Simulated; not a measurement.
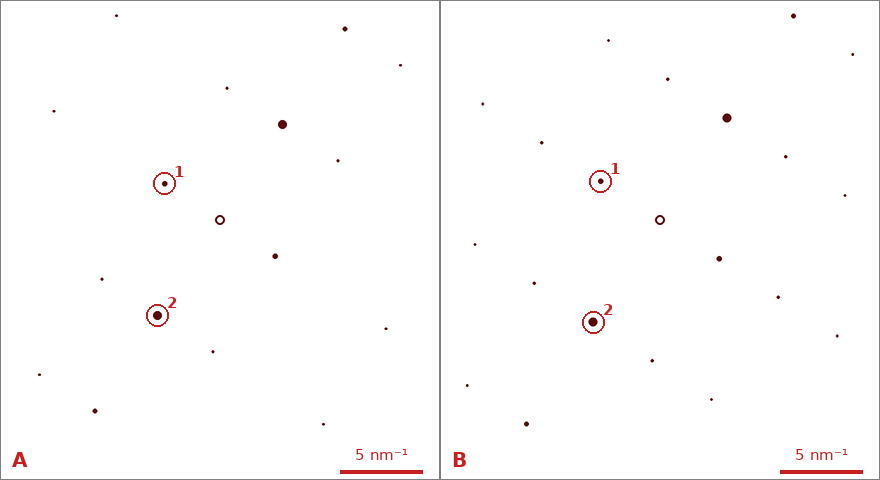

Kinematic electron diffraction patterns (200 kV, B = 0.5 Å², same scale) along [110] of the run's own cell, for the start and the end of one relaxation of Si3F2 with the program, DFT PBE, scalar-relativistic, plane waves, PAW. k mesh 18×18×18. The start is a generated model structure, and the relaxation ends in the nearest stationary point of its symmetry, not necessarily the ground state. Spot 1 is 0 0 -1 and spot 2 is -1 1 0 in both.

Start structure:

```
CELL_PARAMETERS angstrom
1.42747 0.82415 9.57058
-1.42747 0.82415 9.57058
0.00000 -1.64830 9.57058
ATOMIC_POSITIONS crystal
Si 0.00000 0.00000 0.00000
Si 0.19907 0.19907 0.19907
Si 0.80093 0.80093 0.80093
F 0.40692 0.40692 0.40692
F 0.59308 0.59308 0.59308
```

Q: Which pattern belongs to the start structure, and which to the relaxed one?

A: A is the start: its cell gives d(1) = 2.463 Å, d(2) = 1.427 Å and an angle of 90.0°. B is the relaxed structure, with d(1) = 2.308 Å (-6.3 %), d(2) = 1.336 Å (-6.4 %) and 90.0°.

Q: What did the relaxation do to the structure and the energy?

A: The volume changed by -1.6 % to 13.30 Å³ an atom; with the mean shift removed, the atoms moved by up to 0.72 Å relative to the cell; the space group stayed R-3m (No. 166); the free energy fell by 82 meV an atom. Relaxed cell: a = 10.861 Å, b = 10.861 Å, c = 10.861 Å, α = 14.13°, β = 14.13°, γ = 14.13°.

The PBE cell relaxation behind this (5 atoms in its input) took 7.9 min (wall time) on one thread of Intel Xeon 6975P-C (Granite Rapids), with a peak memory of 0.87 GiB. Command: `dft run input.yaml --threads 1 --pin off --max-ram 2560MiB --backend cpu --events-out ev --progress --plain --runs-dir out`. The host was shared, and the program was a development build.
